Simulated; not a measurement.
# TiO2: levels at named points, part 2 of 3

Aim: the gap, band edges and levels at named points of TiO2.

unnamed code; DFT PBEsol, scalar-relativistic, plane waves, PAW. Steps at another level of theory say so in their titles or inputs.

### Step 4. Full relaxation

Contents of input.yaml:

```yaml
crystal:
  lattice:
    - [3.3612914896, 0.0, 0.0]
    - [0.0, 3.3612914896, 0.0]
    - [0.0, 0.0, 5.1327051568]
  atoms:
    - { symbol: Ti, position: [0.0, 0.0, 0.0] }
    - { symbol: Ti, position: [0.5, 0.5, 0.5] }
    - { symbol: O, position: [0.0, 0.5, 0.1667060821] }
    - { symbol: O, position: [0.0, 0.5, 0.6667060821] }
    - { symbol: O, position: [0.5, 0.0, 0.3332939179] }
    - { symbol: O, position: [0.5, 0.0, 0.8332939179] }
basis:
  ecutwfc: 420
kpoints:
  mp_grid: { grid: [8, 8, 6] }
hamiltonian:
  xc: pbesol
scf:
  occupations: { method: gaussian, width: 0.02 }
output:
  forces: true
  stress: true
  eigenvalues: true
relax:
  adjacent_minimum: "off"
  f_tol: 0.005
  max_steps: 80
  cell: { stress_tol: 0.05 }
```

Command:

```console
dft run input.yaml --threads 2 --pin off --max-ram 5120MiB --backend cpu --events-out ev --progress --plain --runs-dir out
```

The program printed, shortened:

```text
Warning: RAYON_NUM_THREADS=2 ignored (pool sized by the plan → 2); use --threads N
[...]
Pseudopotentials: kind: paw
Pseudopotential: Ti, paw, valence charge 12, recommended cutoff 420 eV (normal), Ti.paw
Pseudopotential: O, paw, valence charge 6, recommended cutoff 420 eV (normal), O.paw
Functional definition: PBEsol
[...]
Crystal: 6 atoms, lattice volume = 57.991 Å³
[...]
  cell:  # Å, volume = 57.9907 Å³
    - [3.3612914896, 0.0, 0.0]
    - [0.0, 3.3612914896, 0.0]
    - [0.0, 0.0, 5.1327051568]
  atoms:
    - { symbol: Ti, position: [0.0, 0.0, 0.0] }
    - { symbol: Ti, position: [0.5, 0.5, 0.5] }
    - { symbol: O, position: [0.0, 0.5, 0.1667060821] }
    - { symbol: O, position: [0.0, 0.5, 0.6667060821] }
    - { symbol: O, position: [0.5, 0.0, 0.3332939179] }
    - { symbol: O, position: [0.5, 0.0, 0.8332939179] }
```

Wall time 8.1 s (2 threads of Arm Neoverse V1, shared host); peak memory 0.39 GiB.

Step by step:

```
step  energy from step 1 (eV/cell)  largest force component (eV/Å)  pressure (GPa)  volume (Å³)
   1                        0.0000                          0.0023            0.02        57.99
   2                        0.0000                          0.0023            0.02        57.99
```

Step 1 is the start. Step 2 repeats the geometry before it on a plane-wave basis chosen anew for that cell, so its energy need not be comparable with the rows above.

|  | before | after | change |
| --- | --- | --- | --- |
| a (Å) | 3.361 | 3.361 | 0.0 % |
| b (Å) | 3.361 | 3.361 | 0.0 % |
| c (Å) | 5.133 | 5.133 | 0.0 % |
| volume (Å³/atom) | 9.67 | 9.67 | 0.0 % |
| shortest distance (Å) | 1.886 | 1.886 | 0.0 % |
| space group (0.01 Å) | P4_2/nmc | P4_2/nmc | same |

The run keeps the 16 symmetry operations of the start, so it could not have lowered the symmetry.

### Step 5. Band edges over the whole zone

Edit input.yaml of step 4 so:

```diff
@@ -16,2 +16,3 @@
   mp_grid: { grid: [8, 8, 6] }
+  band_path: { path: [VBM, CBM], npoints: 2 }
 hamiltonian:
@@ -24,6 +25 @@
   eigenvalues: true
-relax:
-  adjacent_minimum: "off"
-  f_tol: 0.005
-  max_steps: 80
-  cell: { stress_tol: 0.05 }
```

Command:

```console
dft run input.yaml --threads 2 --pin off --max-ram 5120MiB --backend cpu --events-out ev --progress --plain --runs-dir out
```

The program printed, shortened:

```text
Warning: RAYON_NUM_THREADS=2 ignored (pool sized by the plan → 2); use --threads N
[...]
Pseudopotentials: kind: paw
Pseudopotential: Ti, paw, valence charge 12, recommended cutoff 420 eV (normal), Ti.paw
Pseudopotential: O, paw, valence charge 6, recommended cutoff 420 eV (normal), O.paw
Functional definition: PBEsol
[...]
Crystal: 6 atoms, lattice volume = 57.991 Å³
[...]
  atom   3  O      0.00000000     0.00000000     0.00228837
  atom   4  O      0.00000000     0.00000000     0.00228837
  atom   5  O      0.00000000     0.00000000    -0.00228837
  atom   6  O      0.00000000     0.00000000    -0.00228837
[...]
--- Stress (GPa, compression-positive) ---
        0.009407       0.000000       0.000000
        0.000000       0.009407       0.000000
        0.000000       0.000000       0.034241
  P = ⅓ Tr σ = 0.0177 GPa (0.177 kbar)
--- Band table (eV; the first three rows and the last of 60) ---
[...]
```

Wall time 8.6 s (2 threads of Arm Neoverse V1, shared host); peak memory 0.37 GiB.

### Step 6. The run at PBEsol on the hybrid's mesh

Edit input.yaml of step 5 so:

```diff
@@ -15,4 +15,12 @@
 kpoints:
-  mp_grid: { grid: [8, 8, 6] }
-  band_path: { path: [VBM, CBM], npoints: 2 }
+  mp_grid: { grid: [6, 6, 4] }
+  band_path:
+    path:
+      - [0.0, 0.0, 0.0]
+      - [0.0, 0.5, 0.0]
+      - [0.5, 0.5, 0.0]
+      - [0.0, 0.0, 0.5]
+      - [0.0, 0.5, 0.5]
+      - [0.5, 0.5, 0.5]
+    npoints: 1
 hamiltonian:
@@ -21,2 +29,3 @@
   occupations: { method: gaussian, width: 0.02 }
+  n_extra_bands: 6
 output:
```

Command:

```console
dft run input.yaml --threads 2 --pin off --max-ram 5120MiB --backend cpu --events-out ev --progress --plain --runs-dir out
```

The program printed:

```text
Warning: RAYON_NUM_THREADS=2 ignored (pool sized by the plan → 2); use --threads N
scf.n_extra_bands = 6 over 24 filled bands (N_el = 48.0): the run solves 30 bands
Engine: dft, aarch64-unknown-linux-gnu
Pseudopotentials: kind: paw
Pseudopotential: Ti, paw, valence charge 12, recommended cutoff 420 eV (normal), Ti.paw
Pseudopotential: O, paw, valence charge 6, recommended cutoff 420 eV (normal), O.paw
Functional definition: PBEsol
  exchange = pbesol_x
  correlation = pbesol_c
Crystal: 6 atoms, lattice volume = 57.991 Å³
Basis set: ecut = 420 eV, 1137 PW (Γ), exchange–correlation on 48×48×72 points (8 copies of the dense FFT grid, shifted against one another)
Bands: 30, of which v1, the nominal top of the filled ones, is band 24 counted from 1 (23 counted from 0)
Symmetry: 16 space group operations
Space group: P42/nmc (ITA 137), of the structure as read, at distance tolerance 3.9e-5 Å
k-points: 30 of 144
Non-local potential: Ti, projectors of the file, l = 0: 3, l = 1: 2, l = 2: 3, l = 3: 1
Non-local potential: O, projectors of the file, l = 0: 2, l = 1: 2, l = 2: 1
PAW form: soft (Blöchl's): semilocal exchange-correlation on the pseudo side does not see the compensation charge
PAW frozen core: Ti, regenerated for the run's functional, and the local potential with it (the file was generated under x = pbe(κ = 0.804, μ = 0.2195149727645171), c = pbe(β = 0.06672455060314922))
PAW frozen core: O, regenerated for the run's functional, and the local potential with it (the file was generated under x = pbe(κ = 0.804, μ = 0.2195149727645171), c = pbe(β = 0.06672455060314922))
PAW one-centre angular grid: Ti, 590 points (default); XC on 64 Gauss nodes
PAW one-centre angular grid: O, 110 points (default); XC on 64 Gauss nodes
Initial density: superposition of atomic densities (neutral atoms: chi_scale 0, normalization atom), corrected by the library's trained network
Initial wavefunctions: pseudopotential atomic-orbital guess
Functional: x = pbesol(κ = 0.804, μ = 0.12345679012345678), c = pbesol(β = 0.046)
SCF iter   1: F=—  HF=-7199.066795 eV  |F-HF|=—  |Δ(HF+E_count)|=         —  Δρ=1.73e-2  dr2=1.37e-1  ethr=1.77e-3  ⟨swp⟩=5.7  Hψ=3666  notcnv=0
preconditioner: auto → Resta (q_TF=auto, 2.644 Å⁻¹)  ε∞=9.0  [insulator: Δε(μ)=2.311 eV  Ē_g=9.773 eV  σ=0.020 eV  W_gap=1.00  n_scr=20 (ndim 8)  ℏωp=27.6 eV  f_vac=0.009  D(μ)=0.00/eV (n_scr^D=0)  ε∞_Penn≈9.0]
SCF iter   2: F=—  HF=-7199.038094 eV  |F-HF|=—  |Δ(HF+E_count)|=   2.87e-2  Δρ=4.66e-3  dr2=1.04e-2  ethr=2.86e-4  ⟨swp⟩=2.9  Hψ=1674  notcnv=0  defer=54
SCF iter   3: F=—  HF=-7199.036483 eV  |F-HF|=—  |Δ(HF+E_count)|=   1.61e-3  Δρ=1.24e-3  dr2=4.37e-4  ethr=2.16e-5  ⟨swp⟩=2.0  Hψ=1369  notcnv=0  defer=54
SCF iter   4: F=—  HF=-7199.036595 eV  |F-HF|=—  |Δ(HF+E_count)|=   1.12e-4  Δρ=1.35e-4  dr2=1.03e-5  ethr=9.10e-7  ⟨swp⟩=2.0  Hψ=1362  notcnv=0  defer=54
SCF iter   5: F=—  HF=-7199.036313 eV  |F-HF|=—  |Δ(HF+E_count)|=   2.82e-4  Δρ=4.75e-5  dr2=1.40e-6  ethr=2.15e-8  ⟨swp⟩=2.6  Hψ=1566  notcnv=0  defer=54
SCF iter   6: F=—  HF=-7199.036314 eV  |F-HF|=—  |Δ(HF+E_count)|=   8.58e-7  Δρ=1.31e-5  dr2=1.20e-7  ethr=2.92e-9  ⟨swp⟩=2.1  Hψ=1235  notcnv=0  defer=54
SCF iter   7: F=-7199.036314 eV  HF=-7199.036314 eV  |F-HF|=1.09e-9  |Δ(HF+E_count)|=   6.92e-8  Δρ=2.45e-6  dr2=2.90e-9  ethr=2.08e-10  ⟨swp⟩=8.0  Hψ=3081  notcnv=0
SCF 1 converged in 7 iterations: F = -7199.036314 eV  dr2 = 2.90e-9
NSCF: frozen V_eff on 6 k-points
SCF converged after 7 iterations
Free energy (F): -7199.036314 eV
Harris-Foulkes:  -7199.036314 eV  (|F-HF|=1.09e-9)
Internal energy: -7199.036314 eV  (E = F + TS)
E sigma→0 (E₀):  -7199.036314 eV
Fermi energy:    11.332540 eV
--- Per-component energies (eV) ---
  E_band       = -326.772698
  E_kinetic    = 1246.667161
  E_local      = -2758.031213  (includes V_loc(G=0)·N_el)
  E_nonlocal   = 202.033538
  E_hartree    = 1039.862207
  E_xc         = -487.807778
  E_vxc        = -621.026827  (∫ρ·V_xc dr)
  E_paw        = -2649.507936  (= ΣΔE_a)
  E_vpaw       = -476.150669  (= ΣTr[D̂ρ^β])
  E_aug_tail   = 0.009857  (compensation charges beyond the density's cutoff)
  E_ewald      = -3792.682071
  E_core_change = 0.419920  (= ΣΔE_core)
  E_smearing   = -0.000000  (= −TS)
  E_closure    = 0.000000  (closes the sum)
  Σ components = -7199.036314   (vs F -7199.036314, Δ=0.00e0)
--- Forces (eV/Å), atoms counted from 1 ---
  atom   1  Ti     0.00000000     0.00000000     0.00000000
  atom   2  Ti     0.00000000     0.00000000     0.00000000
  atom   3  O      0.00000000     0.00000000     0.00189438
  atom   4  O      0.00000000     0.00000000     0.00189438
  atom   5  O      0.00000000     0.00000000    -0.00189438
  atom   6  O      0.00000000     0.00000000    -0.00189438
  max |Σ_I F_I| component: 4.16e-17 eV/Å
--- Stress (GPa, compression-positive) ---
        0.012091       0.000000       0.000000
        0.000000       0.012091       0.000000
        0.000000       0.000000       0.040164
  P = ⅓ Tr σ = 0.0214 GPa (0.214 kbar)
--- Band table (eV; the first three rows and the last of 30) ---
  k-point 0: bands = ["-46.0512", "-46.0305", "-22.5757", "-22.3771", "-22.3639", "-22.3639", "-22.3138", "-22.3138", "-8.1506", "-6.5770", "-6.2772", "-5.6338", "5.0300", "5.3296", "5.5325", "5.5325", "7.1884", "7.1884", "7.9867", "7.9867", "8.1738", "9.7358", "10.0640", "10.0640", "12.5590", "13.0427", "13.4563", "14.7758", "15.2435", "15.6802"]
  k-point 1: bands = ["-46.0481", "-46.0335", "-22.5476", "-22.4072", "-22.3566", "-22.3566", "-22.3210", "-22.3210", "-7.9583", "-6.8665", "-6.1771", "-5.7068", "5.3387", "5.6104", "5.6104", "5.9805", "6.8133", "6.8133", "7.5837", "8.3345", "8.3345", "8.9828", "10.0850", "10.0850", "12.6266", "12.9685", "13.6205", "14.4033", "15.6348", "15.6348"]
  k-point 2: bands = ["-46.0408", "-46.0408", "-22.4784", "-22.4784", "-22.3410", "-22.3410", "-22.3367", "-22.3367", "-7.4550", "-7.4550", "-5.9338", "-5.9338", "5.7210", "5.7210", "6.3528", "6.3528", "6.5148", "6.5148", "7.4176", "7.4176", "8.5752", "8.5752", "10.1059", "10.1059", "12.7942", "12.7942", "13.9952", "13.9952", "15.5871", "15.5871"]
  k-point 29: bands = ["-46.0201", "-46.0201", "-22.5321", "-22.5321", "-22.5321", "-22.5321", "-22.4204", "-22.4204", "-6.1663", "-6.1663", "-6.1663", "-6.1663", "4.9724", "4.9724", "5.8152", "5.8152", "7.7258", "7.7258", "7.9193", "7.9193", "7.9193", "7.9193", "9.7584", "9.7584", "13.2954", "13.2954", "13.9795", "13.9795", "13.9795", "13.9795"]
```

Wall time 2.9 s (2 threads of Arm Neoverse V1, shared host); peak memory 0.34 GiB.

Levels at named points, in eV from the top of the last band filled by count:

```
point  band 22  band 23  band 24  band 25  band 26  band 27
    Γ    -0.37    -0.04    -0.04     2.45     2.94     3.35
    X    -1.43    -0.31    -0.31     2.87     2.87     3.76
    M    -1.20    -0.68    -0.68     2.82     2.82     3.65
    Z    -1.53     0.00     0.00     2.69     2.69     3.89
    R    -1.91    -0.75    -0.75     2.76     2.76     3.39
    A    -2.19    -0.35    -0.35     3.19     3.19     3.87
```

### Step 7. Levels with HSE06

Edit input.yaml of step 6 so:

```diff
@@ -26,9 +26,7 @@
 hamiltonian:
-  xc: pbesol
+  xc: hse06
 scf:
-  occupations: { method: gaussian, width: 0.02 }
+  occupations: { method: fixed }
   n_extra_bands: 6
 output:
-  forces: true
-  stress: true
   eigenvalues: true
```

Command:

```console
dft run input.yaml --threads 2 --pin off --max-ram 5120MiB --backend cpu --events-out ev --progress --plain --runs-dir out
```

The program printed:

```text
Warning: RAYON_NUM_THREADS=2 ignored (pool sized by the plan → 2); use --threads N
scf.n_extra_bands = 6 over 24 filled bands (N_el = 48.0): the run solves 30 bands
Engine: dft, aarch64-unknown-linux-gnu
Pseudopotentials: kind: paw
Pseudopotential: Ti, paw, valence charge 12, recommended cutoff 420 eV (normal), Ti.paw
Pseudopotential: O, paw, valence charge 6, recommended cutoff 420 eV (normal), O.paw
Functional definition: HSE06
  parameter a = 0.25
  parameter omega = 0.11/bohr
  exchange = pbe_x - a*pbe_x_sr(omega) + a*exact_x_sr(omega)
  correlation = pbe_c
davidson cushion auto → on  (no smearing: the cushion is to keep the highest requested band from converging to the state above it; pin scf.eigensolver.cushion to override)
Crystal: 6 atoms, lattice volume = 57.991 Å³
Basis set: ecut = 420 eV, 1137 PW (Γ)
Bands: 30, of which v1, the nominal top of the filled ones, is band 24 counted from 1 (23 counted from 0)
Symmetry: 16 space group operations
Space group: P42/nmc (ITA 137), of the structure as read, at distance tolerance 3.9e-5 Å
k-points: 30 of 144
Non-local potential: Ti, projectors of the file, l = 0: 3, l = 1: 2, l = 2: 3, l = 3: 1
Non-local potential: O, projectors of the file, l = 0: 2, l = 1: 2, l = 2: 1
PAW form: soft (Blöchl's): semilocal exchange-correlation on the pseudo side does not see the compensation charge
PAW frozen core: Ti, regenerated for the run's functional, and the local potential with it (the file was generated under x = pbe(κ = 0.804, μ = 0.2195149727645171), c = pbe(β = 0.06672455060314922))
PAW frozen core: O, regenerated for the run's functional, and the local potential with it (the file was generated under x = pbe(κ = 0.804, μ = 0.2195149727645171), c = pbe(β = 0.06672455060314922))
PAW one-centre angular grid: Ti, 590 points (default); XC on 64 Gauss nodes
PAW one-centre angular grid: O, 110 points (default); XC on 96 Gauss nodes
Initial density: superposition of atomic densities (neutral atoms: chi_scale 0, normalization atom), corrected by the library's trained network
Initial wavefunctions: pseudopotential atomic-orbital guess
Functional: x = pbe(κ = 0.804, μ = 0.2195149727645171), c = pbe(β = 0.06672455060314922), warm-up for x = pbe(κ = 0.804, μ = 0.2195149727645171) + 0.25 (exact − pbe) at short range (hse, ω = 0.20786987370883472 Å⁻¹), c = pbe(β = 0.06672455060314922); HSE06 as pw.x's `hse` composes it (authors' and Libxc's form: `xc: wpbeh`)
SCF iter   1: F=—  HF=-7276.609240 eV  |F-HF|=—  |Δ(HF+E_count)|=         —  Δρ=4.39e-3  dr2=4.27e-3  ethr=1.77e-3  ⟨swp⟩=5.1  Hψ=3850  notcnv=0
preconditioner: auto → none  [insulator: Δε(μ)=2.519 eV  Ē_g=9.883 eV  n_scr=20 (ndim 8)  ℏωp=27.6 eV  f_vac=0.009]
SCF iter   2: F=—  HF=-7276.612461 eV  |F-HF|=—  |Δ(HF+E_count)|=   3.22e-3  Δρ=3.22e-3  dr2=5.16e-3  ethr=8.90e-6  ⟨swp⟩=4.6  Hψ=3132  notcnv=0  defer=1
SCF iter   3: F=—  HF=-7276.612291 eV  |F-HF|=—  |Δ(HF+E_count)|=   1.70e-4  Δρ=2.19e-3  dr2=1.98e-3  ethr=8.90e-6  ⟨swp⟩=3.0  Hψ=2283  notcnv=0  defer=1
SCF iter   4: F=-7276.612083 eV  HF=-7276.612306 eV  |F-HF|=2.22e-4  |Δ(HF+E_count)|=   1.45e-5  Δρ=9.46e-4  dr2=3.71e-4  ethr=4.13e-6  ⟨swp⟩=2.0  Hψ=1981  notcnv=0  defer=1
SCF 1 stopped early in 4 iterations: F = -7276.612083 eV  dr2 = 3.71e-4
Initial density: handed on by an earlier stage of this run
Initial wavefunctions: those handed on with the density
Functional: x = pbe(κ = 0.804, μ = 0.2195149727645171) + 0.25 (exact − pbe) at short range (hse, ω = 0.20786987370883472 Å⁻¹), c = pbe(β = 0.06672455060314922); HSE06 as pw.x's `hse` composes it (authors' and Libxc's form: `xc: wpbeh`)
Exchange kernel: α = 0.2500, screened, ω = 0.2079 Å⁻¹, Wigner–Seitz truncation, v(0) = 1045.5626 eV·Å³, q-mesh 6×6×4, nearest image of the exchange supercell L = 20.17 Å, pair-density grid 20×20×30, without the augmentation charges, whose exchange is taken in its separable form by FFT convolution over the k-point mesh (sized by the pseudopotential files, 24×24×36 at the most), smooth part of the exact exchange by density-matrix convolution
Frozen-core exchange: fock
SCF iter   1: F=—  HF=-7275.317995 eV  |F-HF|=—  |Δ(HF+E_count)|=         —  Δρ=3.82e-2  dr2=1.16e0  ethr=7.72e-6  ⟨swp⟩=6.8  Hψ=4763  notcnv=0
preconditioner: auto → none  [insulator: Δε(μ)=4.889 eV  Ē_g=12.819 eV  n_scr=20 (ndim 8)  ℏωp=27.6 eV  f_vac=0.010]
SCF iter   2: F=—  HF=-7275.197048 eV  |F-HF|=—  |Δ(HF+E_count)|=   1.21e-1  Δρ=3.99e-2  dr2=9.05e-1  ethr=7.72e-6  ⟨swp⟩=5.3  Hψ=4144  notcnv=0
SCF iter   3: F=—  HF=-7275.010699 eV  |F-HF|=—  |Δ(HF+E_count)|=   1.86e-1  Δρ=5.17e-3  dr2=1.90e-2  ethr=7.72e-6  ⟨swp⟩=5.0  Hψ=3845  notcnv=0
SCF iter   4: F=—  HF=-7275.056385 eV  |F-HF|=—  |Δ(HF+E_count)|=   4.57e-2  Δρ=4.10e-3  dr2=1.32e-2  ethr=7.72e-6  ⟨swp⟩=3.0  Hψ=2860  notcnv=0
iter 5 solved again at ethr=2.43e-7 eV; its pass at ethr=7.72e-6 eV (dr2=1.16e-4 eV) is discarded
SCF iter   5: F=—  HF=-7275.053024 eV  |F-HF|=—  |Δ(HF+E_count)|=   3.36e-3  Δρ=8.11e-4  dr2=1.65e-4  ethr=2.43e-7  ⟨swp⟩=2.9  Hψ=4585  notcnv=0
SCF iter   6: F=-7275.053772 eV  HF=-7275.053799 eV  |F-HF|=2.68e-5  |Δ(HF+E_count)|=   7.74e-4  Δρ=2.93e-4  dr2=3.87e-5  ethr=2.40e-7  ⟨swp⟩=3.5  Hψ=2857  notcnv=0
SCF 2 stopped early in 6 iterations: F = -7275.053772 eV  dr2 = 3.87e-5
hybrid outer 1: dexx = +5.578e-2 eV, tail = 2.38e-4 eV
Exchange kernel: α = 0.2500, screened, ω = 0.2079 Å⁻¹, Wigner–Seitz truncation, v(0) = 1045.5626 eV·Å³, q-mesh 6×6×4, nearest image of the exchange supercell L = 20.17 Å, pair-density grid 20×20×30, without the augmentation charges, whose exchange is taken in its separable form by FFT convolution over the k-point mesh (sized by the pseudopotential files, 24×24×36 at the most), smooth part of the exact exchange by density-matrix convolution
Frozen-core exchange: fock
SCF iter   1: F=—  HF=-7275.052873 eV  |F-HF|=—  |Δ(HF+E_count)|=         —  Δρ=2.96e-4  dr2=5.33e-5  ethr=2.48e-6  ⟨swp⟩=2.9  Hψ=2067  notcnv=0
preconditioner: auto → none  [insulator: Δε(μ)=4.023 eV  Ē_g=12.062 eV  n_scr=20 (ndim 8)  ℏωp=27.6 eV  f_vac=0.012]
iter 2 solved again at ethr=1.09e-9 eV; its pass at ethr=1.07e-7 eV (dr2=5.22e-7 eV) is discarded
SCF iter   2: F=—  HF=-7275.052862 eV  |F-HF|=—  |Δ(HF+E_count)|=   1.15e-5  Δρ=5.13e-5  dr2=1.21e-6  ethr=1.09e-9  ⟨swp⟩=3.3  Hψ=4958  notcnv=0
SCF iter   3: F=—  HF=-7275.052868 eV  |F-HF|=—  |Δ(HF+E_count)|=   5.87e-6  Δρ=2.95e-5  dr2=2.57e-7  ethr=1.09e-9  ⟨swp⟩=4.6  Hψ=2968  notcnv=0
SCF iter   4: F=-7275.052867 eV  HF=-7275.052867 eV  |F-HF|=1.64e-8  |Δ(HF+E_count)|=   1.24e-7  Δρ=6.97e-6  dr2=3.77e-8  ethr=4.89e-10  ⟨swp⟩=3.9  Hψ=2928  notcnv=0
SCF 3 converged in 4 iterations: F = -7275.052867 eV  dr2 = 3.77e-8
hybrid outer 2: dexx = +6.817e-6 eV, tail = 1.42e-7 eV, Δε = 5.93e-3 eV (about 1.81e-4 eV left of the loop's levels)
NSCF: frozen V_eff on 6 k-points
hybrid SCF converged: 2 outer / 10 inner (+4 warm-up), last move |dexx| = 6.82e-6 eV, tail = 1.42e-7 eV
Stability not checked: this state was not tested for a lower state beside it, because the functional holds exact exchange (a hybrid, or Hartree-Fock), whose exchange loop this test does not read (fock_operator; see scf.lower_state_search)
Free energy (F): -7275.052868 eV
Frozen-core exchange: fock
Harris-Foulkes:  -7275.052868 eV  (|F-HF|=1.64e-8)
Internal energy: -7275.052868 eV  (E = F + TS)
E sigma→0 (E₀):  -7275.052868 eV
Fermi energy:    9.289083 eV
--- Per-component energies (eV) ---
  E_band       = -437.336657
  E_kinetic    = 1253.332073
  E_local      = -2741.908197  (includes V_loc(G=0)·N_el)
  E_nonlocal   = 187.331054
  E_hartree    = 1033.175196
  E_xc         = -397.431678
  E_vxc        = -499.048691  (∫ρ·V_xc dr)
  E_exx        = -157.242285  (= α·E_x^exact, valence–valence)
  E_paw        = -2659.186282  (= ΣΔE_a)
  E_vpaw       = -388.916173  (= ΣTr[D̂ρ^β])
  E_aug_tail   = 0.009838  (compensation charges beyond the density's cutoff)
  E_ewald      = -3792.682071
  E_core_change = -0.450516  (= ΣΔE_core)
  E_smearing   = -0.000000  (= −TS)
  E_closure    = -0.000000  (closes the sum)
  Σ components = -7275.052868   (vs F -7275.052868, Δ=0.00e0)
--- Band table (eV; the first three rows and the last of 30) ---
  k-point 0: bands = ["-51.4453", "-51.4242", "-26.2049", "-25.9961", "-25.9961", "-25.9906", "-25.9420", "-25.9420", "-10.7948", "-9.1513", "-8.8364", "-8.1615", "3.7830", "4.1194", "4.3210", "4.3210", "6.0987", "6.0987", "6.9666", "6.9666", "7.2747", "8.8427", "9.2432", "9.2432", "13.3056", "13.8759", "14.3228", "15.6876", "15.9671", "16.5633"]
  k-point 1: bands = ["-51.4422", "-51.4273", "-26.1746", "-26.0231", "-25.9882", "-25.9882", "-25.9499", "-25.9499", "-10.5932", "-9.4520", "-8.7314", "-8.2387", "4.1384", "4.3968", "4.3968", "4.8085", "5.7217", "5.7217", "6.6226", "7.3140", "7.3140", "8.0419", "9.2661", "9.2661", "13.3851", "13.7881", "14.4966", "15.2889", "16.5179", "16.5179"]
  k-point 2: bands = ["-51.4347", "-51.4347", "-26.0999", "-26.0999", "-25.9694", "-25.9694", "-25.9688", "-25.9688", "-10.0662", "-10.0662", "-8.4765", "-8.4765", "4.5003", "4.5003", "5.2628", "5.2628", "5.4238", "5.4238", "6.3570", "6.3570", "7.5561", "7.5561", "9.2891", "9.2891", "13.5825", "13.5825", "14.8870", "14.8870", "16.4712", "16.4712"]
  k-point 29: bands = ["-51.4136", "-51.4136", "-26.1732", "-26.1732", "-26.1732", "-26.1732", "-26.0442", "-26.0442", "-8.7175", "-8.7175", "-8.7175", "-8.7175", "3.7565", "3.7565", "4.6387", "4.6387", "6.7012", "6.7012", "6.9410", "6.9410", "6.9410", "6.9410", "8.9835", "8.9835", "14.0763", "14.0763", "14.6502", "14.6502", "14.6502", "14.6502"]
```

It took 1.9 min on 2 threads of Arm Neoverse V1, shared host; peak memory 2 GiB.

Levels at named points, in eV from the top of the last band filled by count:

```csv
point,band 22,band 23,band 24,band 25,band 26,band 27
Γ,-0.45,-0.05,-0.05,4.02,4.59,5.03
X,-1.55,-0.35,-0.35,4.45,4.45,5.41
M,-1.26,-0.70,-0.70,4.46,4.46,5.11
Z,-1.73,0.00,0.00,4.29,4.29,5.60
R,-2.07,-0.83,-0.83,4.35,4.35,5.01
A,-2.35,-0.31,-0.31,4.79,4.79,5.36
```

### Step 8. The ladder

```
                      level  k mesh  gap (eV)  least direct gap (eV)  top at  bottom at  CPU time (s)
PBEsol on the hybrid's mesh   6×6×4      2.45                   2.49       Z          Γ             5
                      HSE06   6×6×4      4.02                   4.06       Z          Γ           220
```

Gaps are by band count over the mesh and the named points; a gap of 0 means that the bands overlap or touch.

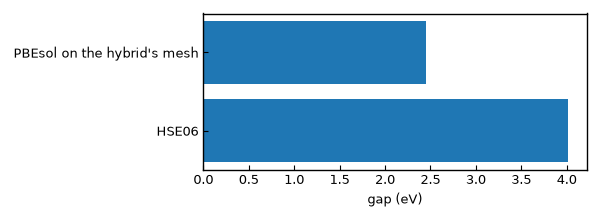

The gap at each level.

[end of part 2 of 3]
